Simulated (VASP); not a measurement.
# Be(0001), as cut: electronic structure

Wanted: what it costs to take an electron out of Be(0001), held as cut.

Calculated with VASP 6.6.1; LDA; plane waves and PAW (Be).

### 1. The structure

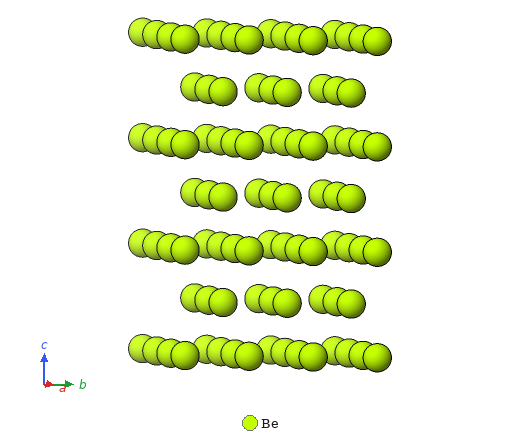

The starting structure, seen from the side, with the c axis up (beryllium green). 3×3×1 cells are drawn. Some periodic images of atoms are drawn too.

The cell holds 7 atoms: 7 Be. Cell: a = 2.290 Å, b = 2.290 Å, c = 28.765 Å, α = 90.0°, β = 90.0°, γ = 60.0°. Vacuum lies along c.

### 2. Vacuum level and density of states

A static run writes the electrostatic potential without exchange and correlation (LVHAR), which is flat in the vacuum and gives the level to count from. The dipole correction cancels the field that unlike faces would set up across the vacuum.

INCAR reads:

```
SYSTEM = Be
PREC = Normal
ENCUT = 300
EDIFF = 1E-06
NELM = 120
ISMEAR = -1
SIGMA = 0.1
LREAL = .FALSE.
ALGO = Fast
GGA = CA
NBANDS = 25
LORBIT = 11
LWAVE = .FALSE.
LCHARG = .TRUE.
IDIPOL = 3
LDIPOL = .TRUE.
DIPOL = 0.5 0.5 0.5
LVHAR = .TRUE.
LVACPOTAV = .TRUE.
LELF = .TRUE.
NEDOS = 1500
```

POSCAR reads:

```
Be
1.0
    2.2900000000      0.0000000000      0.0000000000
    1.1450000000      1.9831981747      0.0000000000
    0.0000000000      0.0000000000     28.7652900000
Be
7
Direct
    0.0000000000      0.0000000000      0.3128770821
    0.6666666667      0.6666666667      0.3752513880
    0.0000000000      0.0000000000      0.4376256940
    0.6666666667      0.6666666667      0.5000000000
    0.0000000000      0.0000000000      0.5623743060
    0.6666666667      0.6666666667      0.6247486120
    0.0000000000      0.0000000000      0.6871229179
```

KPOINTS reads:

```
Automatic mesh
0
Gamma
21 21 1
0 0 0
```

The projector-augmented-wave data sets are Be (LDA family, release 64).

Started as:

```
$ mpirun -np 2 vasp_std
```

Output:

```text
[banner, memory and clock lines left out]
running    2 mpi-ranks, on    1 nodes
 distrk:  each k-point on    2 cores,    1 groups
 distr:  one band on    1 cores,    2 groups

 POSCAR found type information on POSCAR Be
 POSCAR found :  1 types and       7 ions
 LDA part: xc-table for (Slater(with rela. corr.)+CA(PZ))
 , standard interpolation
|                                                                             |
|           W    W    AA    RRRRR   N    N  II  N    N   GGGG   !!!           |
|           W    W   A  A   R    R  NN   N  II  NN   N  G    G  !!!           |
|           W    W  A    A  R    R  N N  N  II  N N  N  G       !!!           |
|           W WW W  AAAAAA  RRRRR   N  N N  II  N  N N  G  GGG   !            |
|           WW  WW  A    A  R   R   N   NN  II  N   NN  G    G                |
|           W    W  A    A  R    R  N    N  II  N    N   GGGG   !!!           |
|                                                                             |
|     The number of bands has been changed from the values supplied in        |
|     The orbitals not found in the WAVECAR file will be initialized with     |
|     random numbers, which is usually adequate. For correlated               |
|     calculations, however, you should redo the groundstate calculation.     |
|     I found NBANDS = 25. Now, NBANDS = 26.                                  |
|                                                                             |

 POSCAR, INCAR and KPOINTS ok, starting setup
 FFT: planning ... GRIDC
 FFT: planning ... GRID_SOFT
 FFT: planning ... GRID
 WAVECAR not read
 entering main loop
       N       E                     dE             d eps       ncg     rms          rms(c)
DAV:   1     0.744829594153E+01    0.74483E+01   -0.35068E+03  2504   0.265E+02
DAV:   2    -0.278796541895E+02   -0.35328E+02   -0.33084E+02  3284   0.747E+01
DAV:   3    -0.290478898797E+02   -0.11682E+01   -0.11438E+01  3300   0.110E+01
DAV:   4    -0.290633485551E+02   -0.15459E-01   -0.15446E-01  3456   0.133E+00
DAV:   5    -0.290637185747E+02   -0.37002E-03   -0.36998E-03  3406   0.185E-01    0.274E+00
RMM:   6    -0.284795260930E+02    0.58419E+00   -0.87471E-02  3080   0.769E-01    0.169E+00
RMM:   7    -0.283046199132E+02    0.17491E+00   -0.28413E-02  3054   0.417E-01    0.998E-01
RMM:   8    -0.282137251595E+02    0.90895E-01   -0.32105E-02  3242   0.438E-01    0.311E-01
RMM:   9    -0.282042102090E+02    0.95150E-02   -0.54687E-03  3351   0.190E-01    0.125E-01
RMM:  10    -0.282016591747E+02    0.25510E-02   -0.89433E-04  3392   0.804E-02    0.630E-02
RMM:  11    -0.282009979718E+02    0.66120E-03   -0.54484E-04  3356   0.514E-02    0.302E-02
RMM:  12    -0.282016992170E+02   -0.70125E-03   -0.32693E-04  3391   0.341E-02    0.141E-02
RMM:  13    -0.282019697881E+02   -0.27057E-03   -0.51966E-05  3379   0.146E-02    0.959E-03
RMM:  14    -0.282023474360E+02   -0.37765E-03   -0.26844E-05  3429   0.921E-03    0.373E-03
RMM:  15    -0.282024557509E+02   -0.10831E-03   -0.95297E-06  3299   0.495E-03    0.200E-03
RMM:  16    -0.282024845721E+02   -0.28821E-04   -0.21195E-06  3145   0.249E-03    0.905E-04
RMM:  17    -0.282025166604E+02   -0.32088E-04   -0.13501E-06  3067   0.176E-03    0.665E-04
RMM:  18    -0.282025265104E+02   -0.98500E-05   -0.27212E-07  2975   0.964E-04    0.487E-04
RMM:  19    -0.282025356064E+02   -0.90960E-05   -0.11882E-07  2822   0.781E-04    0.165E-04
RMM:  20    -0.282025370339E+02   -0.14275E-05   -0.27766E-08  2555   0.616E-04    0.968E-05
RMM:  21    -0.282025374509E+02   -0.41703E-06   -0.72689E-09  2364   0.470E-04
|                                                                             |
|           W    W    AA    RRRRR   N    N  II  N    N   GGGG   !!!           |
|           W    W   A  A   R    R  NN   N  II  NN   N  G    G  !!!           |
|           W    W  A    A  R    R  N N  N  II  N N  N  G       !!!           |
|           W WW W  AAAAAA  RRRRR   N  N N  II  N  N N  G  GGG   !            |
|           WW  WW  A    A  R   R   N   NN  II  N   NN  G    G                |
|           W    W  A    A  R    R  N    N  II  N    N   GGGG   !!!           |
|                                                                             |
|     Did not find any points to average over, which means that no vacuum     |
|     field-free region was found. Please increase the size of  your cell     |
|     in the dimension of the dipole correction to obtain accurate            |
|     workfunction values.                                                    |
|                                                                             |

   1 F= -.28202537E+02 E0= -.28180952E+02  d E =-.431706E-01
```

Elapsed: 23 s, on 2 MPI ranks of Intel Xeon 6975P-C (Granite Rapids), shared host; peak memory 0.25 GiB; 44 s of CPU time.

The logs omit lines about the potential files and the build; timing stands in the text.

OUTCAR, selected parts (step 2):

```text
ion  position               nearest neighbor table
   1  0.000  0.000  0.313-   2 2.23   2 2.23   2 2.23
   2  0.667  0.667  0.375-   1 2.23   1 2.23   1 2.23   3 2.23   3 2.23   3 2.23
   3  0.000  0.000  0.438-   2 2.23   4 2.23   2 2.23   4 2.23   2 2.23   4 2.23
   4  0.667  0.667  0.500-   3 2.23   5 2.23   3 2.23   5 2.23   3 2.23   5 2.23
   5  0.000  0.000  0.562-   6 2.23   4 2.23   6 2.23   4 2.23   6 2.23   4 2.23
   6  0.667  0.667  0.625-   7 2.23   7 2.23   7 2.23   5 2.23   5 2.23   5 2.23
   7  0.000  0.000  0.687-   6 2.23   6 2.23   6 2.23

  LATTYP: Found a hexagonal cell.
 ALAT       =     2.2900000000
 C/A-ratio  =    12.5612620086

 Subroutine GETGRP returns: Found 12 space group operations
 (whereof 12 operations were pure point group operations)

The static configuration has the point symmetry D_3h.

 Found     48 irreducible k-points:

   k-points           NKPTS =     48   k-points in BZ     NKDIM =     48   number of bands    NBANDS=     26

   dimension x,y,z NGX =    10 NGY =   10 NGZ =  126
   dimension x,y,z NGXF=    20 NGYF=   20 NGZF=  252

   ENCUT  =  300.0 eV  22.05 Ry    4.70 a.u.   3.23  3.23 40.62*2*pi/ulx,y,z

   NELECT =      14.0000    total number of electrons

 k-points in reciprocal lattice and weights: Automatic mesh
   0.00000000  0.00000000  0.00000000       0.002
   0.04761905 -0.00000000  0.00000000       0.014
   0.09523810  0.00000000  0.00000000       0.014
   0.14285714 -0.00000000  0.00000000       0.014
   0.19047619  0.00000000  0.00000000       0.014
   0.23809524 -0.00000000  0.00000000       0.014
   0.28571429 -0.00000000  0.00000000       0.014
   0.33333333 -0.00000000  0.00000000       0.014
   0.38095238  0.00000000  0.00000000       0.014
[...]
-0.38095238  0.28571429  0.00000000       0.027
  -0.33333333  0.33333333  0.00000000       0.005

 dipolmoment           0.000000      0.000000     -0.000000 electrons x Angstroem

 average (electrostatic) potential at core
       1 -36.6429       2 -36.8827       3 -37.1560       4 -37.2430       5 -37.1560
       6 -36.8827       7 -36.6429

 E-fermi :  -0.4052

 k-point     1 :       0.0000    0.0000    0.0000
  band No.  band energies     occupation
    ...
      4      -8.4170      2.00000
      5      -7.0719      2.00000
      6      -5.5903      2.00000
      7      -3.0280      2.00000
      8      -2.7428      2.00000
      9       2.2607      0.00000
     10       3.8939      0.00000
     11       4.5838      0.00000
     12       5.4288      0.00000
     13       5.4438      0.00000
    ...

 k-point     2 :       0.0476   -0.0000    0.0000
  band No.  band energies     occupation
    ...
      4      -8.3520      2.00000
      5      -7.0051      2.00000
      6      -5.5186      2.00000
      7      -2.9581      2.00000
      8      -2.6656      2.00000
      9       2.2914      0.00000
     10       3.9523      0.00000
     11       4.6616      0.00000
     12       5.5112      0.00000
     13       5.5115      0.00000
    ...

 k-point     3 :       0.0952    0.0000    0.0000
  band No.  band energies     occupation
    ...
      4      -8.1575      2.00000
      5      -6.8053      2.00000
      6      -5.3045      2.00000
      7      -2.7499      2.00000
      8      -2.4343      2.00000
      9       2.3810      0.00000
     10       4.1217      0.00000
     11       4.8937      0.00000
     12       5.7146      0.00000
     13       5.7577      0.00000
    ...

  Total       -4.6761331     -4.6761331     -1.2125331      0.0000000      0.0000000      0.0000000
  in kB      -57.3491645    -57.3491645    -14.8707832      0.0000000      0.0000000      0.0000000
  external PRESSURE =     -43.1897040 kB  Pullay stress =       0.0000000 kB

  energy-cutoff  :      300.00
  volume of cell :      130.64
      direct lattice vectors                 reciprocal lattice vectors
     2.290000000  0.000000000  0.000000000     0.436681223 -0.252118021  0.000000000
     1.145000000  1.983198175  0.000000000     0.000000000  0.504236043  0.000000000
     0.000000000  0.000000000 28.765290000     0.000000000  0.000000000  0.034764120

 POSITION                                       TOTAL-FORCE (eV/Angst)
 -----------------------------------------------------------------------------------
      0.00000      0.00000      9.00000        -0.000000      0.000000      0.055776
      2.29000      1.32213     10.79421        -0.000000     -0.000000      0.082209
      0.00000      0.00000     12.58843         0.000000     -0.000000      0.004308
      2.29000      1.32213     14.38265         0.000000      0.000000     -0.000000
      0.00000      0.00000     16.17686         0.000000     -0.000000     -0.004308
      2.29000      1.32213     17.97108        -0.000000     -0.000000     -0.082209
      0.00000      0.00000     19.76529         0.000000      0.000000     -0.055776
 -----------------------------------------------------------------------------------
    total drift:                                0.000000      0.000000      0.000000

  FREE ENERGIE OF THE ION-ELECTRON SYSTEM (eV)
  ---------------------------------------------------
  free  energy   TOTEN  =       -28.2025374509 eV

  energy  without entropy=      -28.1593668708  energy(sigma->0) =      -28.18095216

 vacuum level on the upper side and lower side of the slab         5.109         5.109

 total charge
# of ion       s       p       d       tot
------------------------------------------
    1        0.396   0.635   0.000   1.031
    2        0.408   0.732   0.000   1.140
    3        0.402   0.740   0.000   1.142
    4        0.400   0.742   0.000   1.142
    5        0.402   0.740   0.000   1.142
    6        0.408   0.732   0.000   1.140
    7        0.396   0.635   0.000   1.031
--------------------------------------------------
tot          2.812   4.958   0.000   7.770

[... 3 further parts left out ...]
```

This step gave:

```
electronic cycles                          : 21
electrons                                  : 14
free energy (TOTEN)                        : -28.20 eV
energy at zero smearing                    : -28.18 eV
Fermi energy                               : -0.4052 eV
metallic                                   : yes
DOS at the Fermi level                     : 1.328 states/eV/cell
dipole moment                              : 0, 0, 0 e·Å
vacuum levels                              : 5.109, 5.109 eV
work functions of the upper and lower face : 5.514, 5.514 eV
```

The density of states has structure finer than the step of the table below, so its rows give means over 1 eV, whole bins alone (the curve runs from -11.9 to 7.92 eV). Peaks (eV: height): total -3.3: 1.92, -2.5: 2.19, -1.3: 2.21, 2.3: 2.64, 3.1: 3.19, 4.5: 2.64, 5.9: 2.80; Be s -7.5: 0.425, -6.7: 0.439, -4.9: 0.377, 2.3: 0.507, 3.0: 0.460, 4.5: 0.374, 7.1: 0.446; Be p -2.5: 0.984, -1.3: 1.01, 2.3: 0.910, 3.1: 1.20, 4.5: 0.939, 5.8: 1.03, 7.5: 1.13.

Means over bins of 0.081 eV. The density of states by energy, zero at the Fermi level; means over each step; values in states/eV/cell:

| energy (eV) | total | Be s | Be p |
| --- | --- | --- | --- |
| -11 | 0.0288 | 0.0158 | 5.4e-4 |
| -10 | 0.355 | 0.183 | 0.0192 |
| -9 | 0.673 | 0.308 | 0.0732 |
| -8 | 0.898 | 0.358 | 0.149 |
| -7 | 1.11 | 0.379 | 0.248 |
| -6 | 1.30 | 0.368 | 0.362 |
| -5 | 1.54 | 0.332 | 0.529 |
| -4 | 1.67 | 0.259 | 0.675 |
| -3 | 1.72 | 0.192 | 0.772 |
| -2 | 1.99 | 0.201 | 0.882 |
| -1 | 1.87 | 0.156 | 0.859 |
| 0 | 1.33 | 0.0814 | 0.632 |
| 1 | 0.655 | 0.0223 | 0.325 |
| 2 | 1.53 | 0.231 | 0.593 |
| 3 | 2.46 | 0.359 | 0.918 |
| 4 | 1.84 | 0.273 | 0.658 |
| 5 | 2.41 | 0.287 | 0.849 |
| 6 | 2.49 | 0.261 | 0.863 |
| 7 | 3.01 | 0.385 | 0.993 |

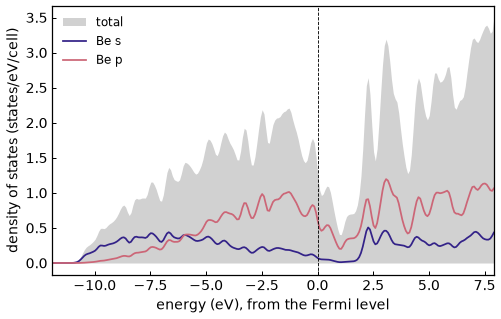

Density of states, plotted against energy.

The planar average of the electrostatic potential oscillates, so the rows of the table below give means over windows of 1.83 Å about each position, cut where the curve ends. Its maxima inside the range that stand out by 2 % of the span (Å: eV): 9.9: -0.978, 11.6: -1.29, 13.5: -1.42, 15.3: -1.42, 17.1: -1.29, 18.8: -0.978. Its minima: 9.1: -9.74, 11.0: -10.1, 12.7: -10.5, 14.5: -10.6, 16.1: -10.5, 17.8: -10.1, 19.6: -9.74.

Zero at the Fermi level. Table of planar average of the electrostatic potential by height; means over each step:

```csv
height (Å),planar average of the electrostatic potential (eV)
0.92,5.52
2.75,5.52
4.58,5.51
6.41,5.41
8.23,-1.66
10.07,-5.91
11.89,-6.25
13.73,-6.40
15.55,-6.37
17.38,-6.14
19.21,-5.76
21.05,2.43
22.88,5.49
24.70,5.52
26.54,5.52
28.37,5.52
```

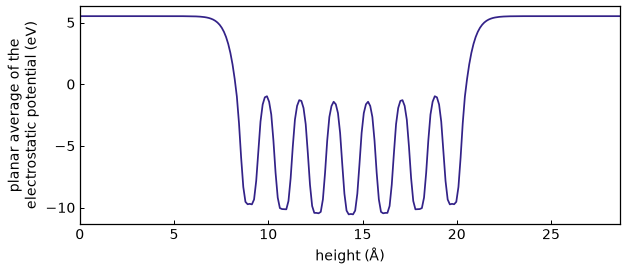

Planar average of the electrostatic potential against height.

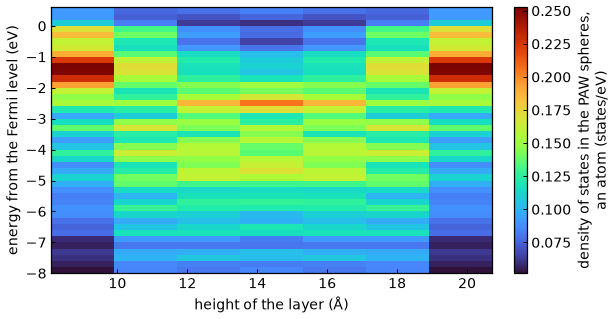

Density of states in the PAW spheres, an atom over height of the layer and energy from the Fermi level.

Force by atom:

```
atom  x (eV/Å)  y (eV/Å)  z (eV/Å)    size
 Be1    0.0000    0.0000    0.0558  0.0558
 Be2    0.0000    0.0000    0.0822  0.0822
 Be3    0.0000    0.0000    0.0043  0.0043
 Be4    0.0000    0.0000    0.0000  0.0000
 Be5    0.0000    0.0000   -0.0043  0.0043
 Be6    0.0000    0.0000   -0.0822  0.0822
 Be7    0.0000    0.0000   -0.0558  0.0558
```

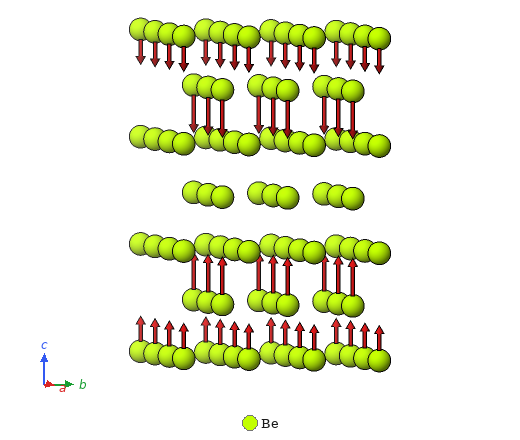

Force as arrows, the longest 0.0822 eV/Å. 3×3×1 cells are drawn. Some periodic images of atoms are drawn too.

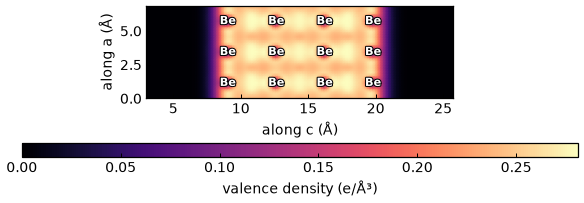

Valence density in the ca plane at fractional y = 0.000, with atoms of Be within 0.2 Å of it. It is the smooth field of the valence electrons, not physical close to the nuclei. The map starts off the cell's origin, so that atoms lie inside it. The far vacuum is left out of the map.

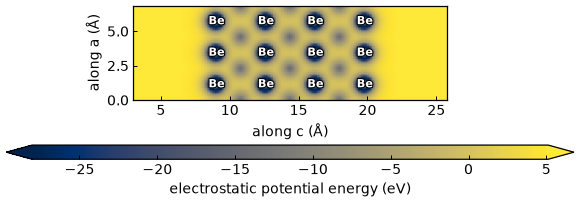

Electrostatic potential energy in the ca plane at fractional y = 0.000, with atoms of Be within 0.2 Å of it. With pseudopotentials it is smooth inside the atoms' cores, unlike the true potential. The map starts off the cell's origin, so that atoms lie inside it. The far vacuum is left out of the map.

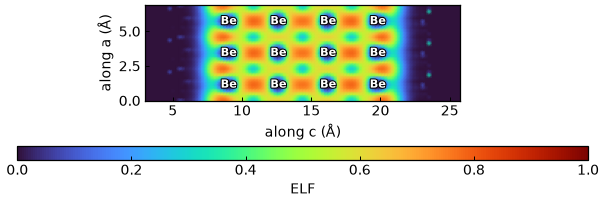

ELF in the ca plane at fractional y = 0.000, with atoms of Be within 0.2 Å of it. It is the smooth field of the valence electrons, not physical close to the nuclei. The map starts off the cell's origin, so that atoms lie inside it. The far vacuum is left out of the map.

The map of layer states is cut here 0.5 eV above the Fermi level, so it leaves out the states above that.

The vacuum level lies 5.51 eV above the Fermi level at the upper face; both faces agree, as the slab has next to no dipole.

The program found no field-free point at its default tolerance, but its printed level agrees with the flat part of the planar average.

On this mesh the fine structure of the density of states is sampling noise, and high empty states may be cut by the number of bands.

### 3. Derived quantities

This step: slab, LDA; plane waves and PAW (VASP 6.6.1).

This step runs nothing: it gathers the runs above.

### 4. Summary of results

```yaml
work_function_of_the_clean_slab: 5.51 eV
```

What this shows: The work function is 5.51 eV at both faces. No atom was relaxed. The cell in the plane was kept as given and was not relaxed here.

[Lines on the potential files, build, host, timing and source positions are cut from VASP's logs without a mark.]

[Logs are printed without paths, hosts, clocks, repeated set-up lines and the standing remarks that a program may print on its own settings, such as how far it seeks lower states.]

[Hosts, paths, dates, database ids (printed as entryN), source tags and the programs' standing remarks are cut or masked in the printed files.]

[Runs that stopped without an error message from VASP are left out.]

[In band tables of VASP the shares of atoms and orbitals are scaled to a sum of 1 inside the atoms' spheres.]
